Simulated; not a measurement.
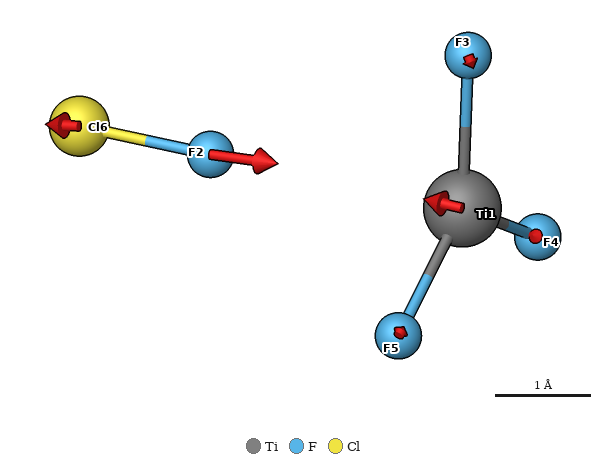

This is a relaxation of TiClF$_{4}$ (multiplicity 2). The starting structure is drawn; red arrows show the displacements, at their true length. The two geometries are superimposed by the best rigid fit.

A ball-and-stick model, seen at a tilt.

The run was meant to prepare an end point of a later path (reaction) calculation, from a guessed geometry; whether the relaxed structure still is that end point isn't judged here.

Method: UKS BHLYP/def2-SVP.

The input:
```yaml
crystal:
  periodic: [false, false, false]
  atoms:
    - { symbol: Ti, position_ang: [0.000665, 0.0, -0.548303] }
    - { symbol: F, position_ang: [-0.00109, 0.0, 2.4769] }
    - { symbol: F, position_ang: [1.75989, 0.0, -0.616581] }
    - { symbol: F, position_ang: [-0.879059, 1.523498, -0.616422] }
    - { symbol: F, position_ang: [-0.879059, -1.523498, -0.616422] }
    - { symbol: Cl, position_ang: [0.000553, 0.0, 4.05263] }
magnetization:
  spin_polarized: true
  initial_magnetization: 1
basis:
  gaussian: { orbitals: def2-SVP }
hamiltonian:
  xc: { name: BHLYP }
relax:
  f_tol: 0.03
  max_steps: 50
```

Run as
```bash
dft run input.yaml --threads 4 --pin off --max-ram 5120MiB --backend cpu --events-out ev --progress --plain --runs-dir out
```

Question: What did the optimiser do to the structure, and how much energy did it gain?

Answer: The energy falls by 69.2 kcal/mol in 13 geometry steps. The largest force component goes from 2.5 to 0.0055 eV/Å. F2 moves most after the best rigid fit: 0.83 Å. Largest moves by element: F 0.83 Å, Ti 0.48 Å, Cl 0.42 Å. Among the contacts that change: Ti1–F2 3.025 → 1.724 Å, F2–Cl6 1.576 → 2.821 Å, Ti1–F3 1.761 → 1.717 Å. New bonds form, among them: Ti1–F2 (3.03 → 1.72 Å). Bonds break, among them: F2–Cl6 (1.58 → 2.82 Å). Bond angles that change, for instance: F3–Ti1–F4 119.9° → 109.5°.

Limits of the set-up: the start holds two separate molecules, 3.0 Å apart at their closest, whose relative position is a soft coordinate and is computed without a dispersion correction.

Cost: the BHLYP/def2-SVP relaxation behind this (6 atoms in its input) took 60 s of wall time on 4 threads of Arm Neoverse V2, with a peak memory of 0.43 GiB. The host was shared with other jobs. The program was a development build.
